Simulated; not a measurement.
# C2H5N: harmonic frequencies at the relaxed geometry from a Python script

At which frequencies does C2H5N vibrate? Wanted for C2H5N: harmonic frequencies at the relaxed geometry. SMILES: C/C=N/[H].

All numbers are computed with an electronic-structure code through its Python package. Level of theory: B3LYP/def2-SVP.

### Step 1. The system

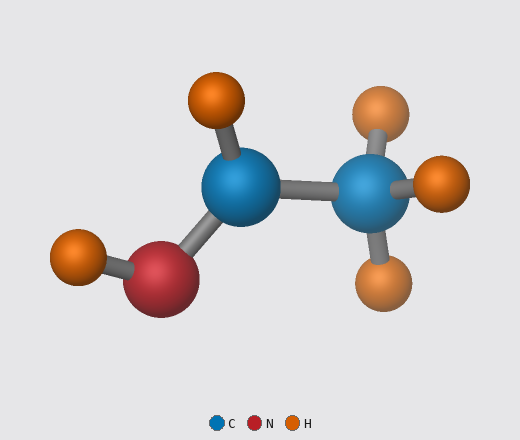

The structure that the script starts from, seen from a chosen angle (carbon blue, nitrogen red, hydrogen orange).

The script holds or builds the structure itself.

### Step 2. Script

The input, run_freq.py:

```python
import itertools

import dft as az
from ase import Atoms
from ase.data import atomic_numbers, covalent_radii
from ase.thermochemistry import IdealGasThermo
import numpy as np

config = {
    "basis_set": "def2-SVP",
    "xc": "b3lyp",
}

atoms = Atoms(["C", "C", "N", "H", "H", "H", "H", "H"], positions=[
    [-0.9676, 0.0226, -0.1194],
    [0.4903, 0.1193, 0.1961],
    [1.3609, -0.6023, -0.4238],
    [2.3027, -0.3961, -0.071],
    [-1.15, -0.7116, -0.9078],
    [-1.5069, -0.2678, 0.7858],
    [-1.3259, 1.004, -0.4403],
    [0.7964, 0.8318, 0.9803],
])
molecule = az.Crystal.molecule_from_ase(atoms)

calculation = (
    molecule.calculation()
    .basis(gaussian=config["basis_set"])
    .functional(config["xc"])
)
symbols = [site.symbol for site in molecule.cartesian_sites]
start = np.array([site.position_ang for site in molecule.cartesian_sites], dtype=float)
r = calculation.relax(force_tolerance=0.003).run(threads=1, backend="cpu").report
end = np.array(r["positions_ang"])

radius = [covalent_radii[atomic_numbers[s]] for s in symbols]
span = lambda where, i, j: np.linalg.norm(where[i] - where[j])
bonded = [(i, j) for i, j in itertools.combinations(range(len(symbols)), 2) if min(span(start, i, j), span(end, i, j)) < 1.2 * (radius[i] + radius[j])]
print("pair        before    after (A)")
for i, j in bonded:
    print(f"{symbols[i]}{i}-{symbols[j]}{j}".ljust(10), f"{span(start, i, j):8.4f} {span(end, i, j):8.4f}")

minimum = az.Crystal.molecule()
for symbol, place in zip(symbols, end):
    minimum = minimum.atom(symbol, place.tolist())
vibrating = minimum.calculation()
vibrating = vibrating.basis(gaussian=config["basis_set"])
vibrating = vibrating.functional(config["xc"]).phonons(temperatures=(200, 600, 100))
vib = vibrating.run(threads=1, backend="cpu").report["vibrations"]
sums = vib["harmonic_sums"]
modes = [m["omega_inv_cm"] for m in sums["modes_at_gamma"] if m["rigid_motion"] == "no"]
print("frequencies (1/cm):", " ".join(f"{w:.0f}" for w in modes))
print("imaginary modes:", sum(w < 0 for w in modes), " zero-point energy:", round(sums["zero_point_energy_ev"], 4), "eV")
gas = IdealGasThermo(vib_energies=[w / 8065.544 for w in modes if w > 0], geometry="linear" if len(modes) == 3 * len(symbols) - 5 else "nonlinear",
                     atoms=Atoms(symbols, positions=end), symmetrynumber=1, spin=0.0)
print(f"H(298 K) - E = {gas.get_enthalpy(298.15, verbose=False):.4f} eV")
print(f"S(298 K, 1 bar) = {96485.33 * gas.get_entropy(298.15, 1e5, verbose=False):.1f} J/(mol K) with symmetry number 1")

heavier = vibrating.phonons(masses={"H": 2.014102}).run(threads=1, backend="cpu").report["vibrations"]["harmonic_sums"]
print("deuterated (1/cm):", " ".join(f"{m['omega_inv_cm']:.0f}" for m in heavier["modes_at_gamma"] if m["rigid_motion"] == "no"))
print("zero-point energy falls by", round(sums["zero_point_energy_ev"] - heavier["zero_point_energy_ev"], 4), "eV")
```

### Step 3. The run

Command:

```console
$ python run_freq.py
```

Standard output:

```text
pair        before    after (A)
C0-C1        1.4948   1.4995
C0-H4        1.0927   1.0991
C0-H5        1.0930   1.1039
C0-H6        1.0929   1.1039
C1-N2        1.2895   1.2710
C1-H7        1.1029   1.1107
N2-H3        1.0266   1.0269
frequencies (1/cm): 192 490 680 925 1052 1065 1128 1262 1369 1433 1438 1451 1755 2982 3023 3089 3145 3443
imaginary modes: 0  zero-point energy: 1.8549 eV
H(298 K) - E = 1.9875 eV
S(298 K, 1 bar) = 262.3 J/(mol K) with symmetry number 1
deuterated (1/cm): 146 415 500 761 815 816 928 961 1034 1046 1071 1227 1719 2173 2205 2287 2333 2523
zero-point energy falls by 0.4316 eV
```

Run time: 3.4 min. Hardware: 1 thread of Arm Neoverse N1, shared host; peak memory 0.24 GiB.

Lines on the test bed's own set-up are left out of the output.

### Step 4. The runs side by side

One row for each of the 3 runs:

```tsv
run	kind of run	energy from run 2 (eV)	SCF cycles in all	CPU time (s)
1	relaxation	0.0000	47	16
2	phonons	0.0000	302	93
3	phonons	0.0000	302	93
```

### Step 5. How the relaxation of run 1 went

Step by step:

```csv
step,energy from step 1 (eV),largest force component (eV/Å)
1,0.0000,1.0992
2,-0.0246,0.3561
3,-0.0273,0.0257
4,-0.0274,0.0116
5,-0.0274,0.0020
```

Step 1 is the start.

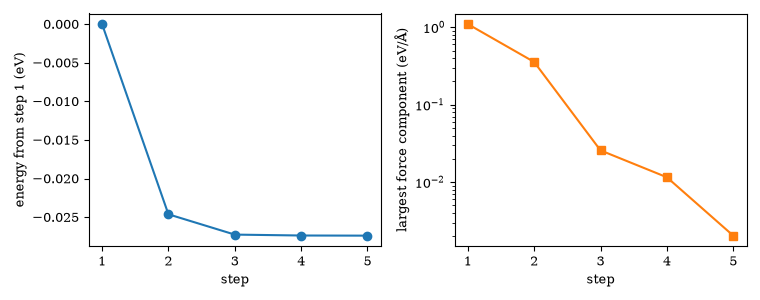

Energy and largest force along the relaxation.

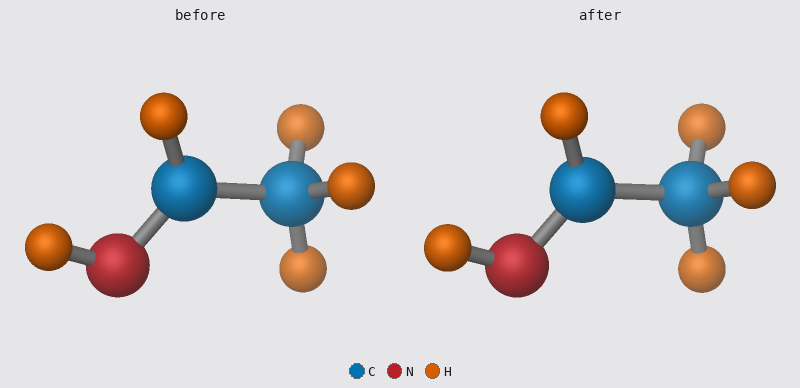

The structure before (left) and after (right) the relaxation, drawn at the same scale. The change is too small to see at this scale.

Before: Bond lengths: C1–C2 1.495 Å, C2–N3 1.290 Å, N3–H4 1.027 Å, C1–H5 1.093 Å, C1–H6 1.093 Å, C1–H7 1.093 Å, C2–H8 1.103 Å. Angles: C1–C2–N3 121.4°, C1–C2–H8 117.6°, N3–C2–H8 121.1°, C2–C1–H5 111.0°, C2–C1–H6 108.9°, C2–C1–H7 108.9°, H5–C1–H6 109.7°, H5–C1–H7 109.7°, H6–C1–H7 108.7°, C2–N3–H4 110.0°.

After: Bond lengths: C1–C2 1.499 Å, C2–N3 1.271 Å, N3–H4 1.027 Å, C1–H5 1.099 Å, C1–H6 1.104 Å, C1–H7 1.104 Å, C2–H8 1.111 Å. Angles: C1–C2–N3 122.1°, C1–C2–H8 115.1°, N3–C2–H8 122.8°, C2–C1–H5 110.2°, C2–C1–H6 110.5°, C2–C1–H7 110.5°, H5–C1–H6 109.5°, H5–C1–H7 109.5°, H6–C1–H7 106.6°, C2–N3–H4 110.4°.

### Step 6. Harmonic frequencies

Frequencies (cm⁻¹; negative: imaginary): 192, 490, 680, 925, 1052, 1065, 1128, 1262, 1369, 1433, 1438, 1451, 1755, 2982, 3023, 3089, 3145, 3443.

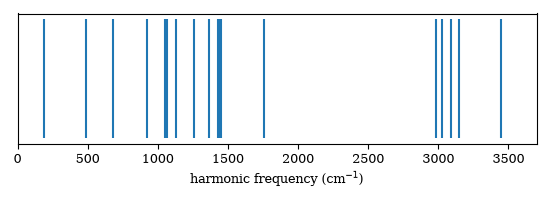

The harmonic frequencies as lines of equal height (no intensities).

### Step 7. What came out

| quantity | value |
| --- | --- |
| runs compared | 3 |
| highest frequency | 3443 cm⁻¹ |
| imaginary modes | 0 |
| zero-point energy | 1.855 eV |

What this shows: In CPU time, run 2 cost about 5.9 times as much as run 1. Run 1: The relaxation took 4 moves; the largest shift is 0.022 Å. All frequencies are real, so the geometry is a minimum. The values are harmonic; measured fundamentals also hold anharmonic shifts, mostly downward for stretches. The frequencies are harmonic and unscaled, in a modest basis. The result belongs to the one conformer reached from this start, and soft torsions count as harmonic oscillators. b3lyp holds the VWN-RPA fit, as in Gaussian; the form of ORCA and Turbomole is b3lyp5. The entropy takes a symmetry number of 1; a symmetric molecule's is lower by R ln(sigma).
